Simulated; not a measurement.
# Al2Br2F2H2: what the fields show

```xyz
8

Al    0.0608   -0.9883   -0.1670
Al    1.6637    1.9157    0.3705
Br   -0.6424    1.3548   -0.2257
Br    2.3669   -0.4273    0.4288
F    -0.6298   -1.6559    1.1906
F     2.3544    2.5837   -0.9871
H    -0.0269   -1.6556   -1.5798
H     1.7511    2.5829    1.7834
```

Geometry: PBE0-D4/def2-SVP.

Computed with isolated molecule in a Gaussian basis; Kohn-Sham density functional theory, functional PBE0.

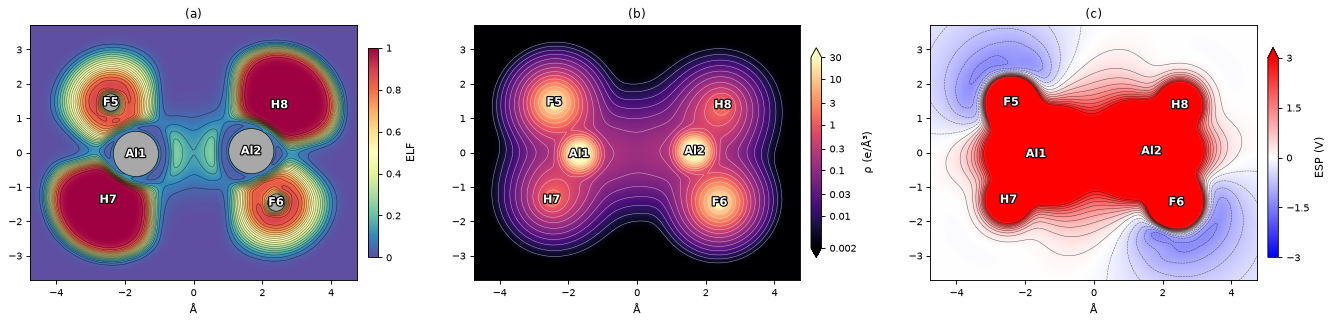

Figure 1. (a) ELF; (b) electron density; (c) electrostatic potential on the plane of atoms F6, Al2 and H8. Grey discs cover the atomic cores in the ELF map.

Interpret the plot.

Answer.
- The section cuts through Al, F and H sites.
- Al–F (1.66 Å): ρ at the midpoint is about 0.8 e/Å³; the ELF peaks at about 0.85 in the valence shell of F, 0.6 Å from its nucleus, and is about 0.30 at the midpoint.
- Al–H (1.56 Å): the density is about 0.58 e/Å³ at the midpoint; the ELF climbs to about 1 towards the hydrogen.
- The ELF also peaks beside F6 and F5, away from the bonds: lone-pair regions.
- In this plane, outside the dense part of the molecule, the potential is most negative (−1.4 V) near F5 and F6.

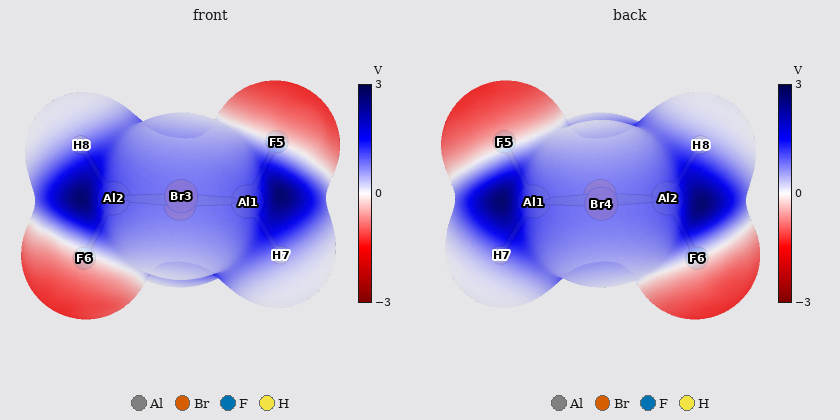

Figure 2. The electrostatic potential painted on the density surface at 0.002 e/bohr³, seen from the front and from behind; the colour scale runs from red (negative) to blue (positive).

Which sites attract a positive test charge, and which a negative one?

Answer. A positive charge is drawn to the negative regions and a negative charge to the positive ones. The most negative region (about −1.2 V, or −28 kcal/mol for a unit charge) lies over F5 and F6, the most positive (about +2.6 V, or +60 kcal/mol for a unit charge) over Al1 and Al2.

How polar is the molecule by this calculation?

Answer. Its dipole moment is zero.

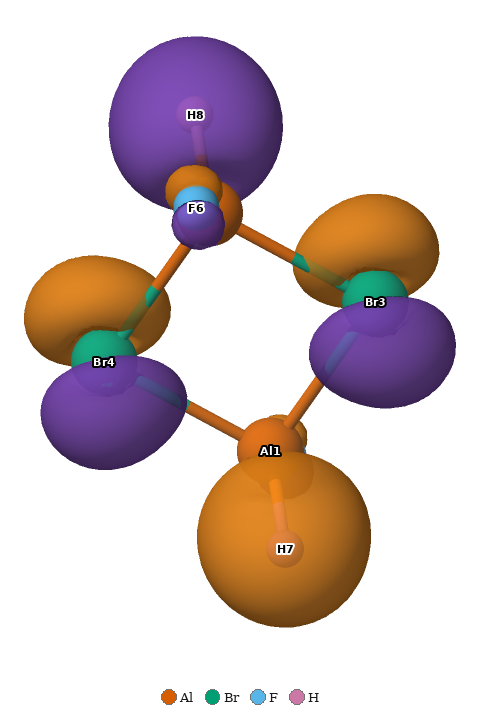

Figure 3. One frontier orbital at ±0.1 Å⁻³ᐟ² (orange and purple are the two phases), seen at an oblique angle.

Which orbital is it: HOMO or LUMO?

Answer. The HOMO, at −9.25 eV. By Hirshfeld shares it lies mainly on H7 (about 20 %), H8 (about 20 %), Br3 (about 15 %), Br4 (about 15 %), Al1 (about 10 %) and Al2 (about 10 %); it is ungerade (odd under inversion).

Cost: the run behind this (8 atoms in its input) took 11 s (wall time) on 2 threads of Arm Neoverse V1. Command: `dft run input.yaml --threads 2 --pin off --max-ram 6090MiB --events-out events.jsonl --progress --plain --runs-dir runs`. The host was shared with other jobs. The program was a development build.
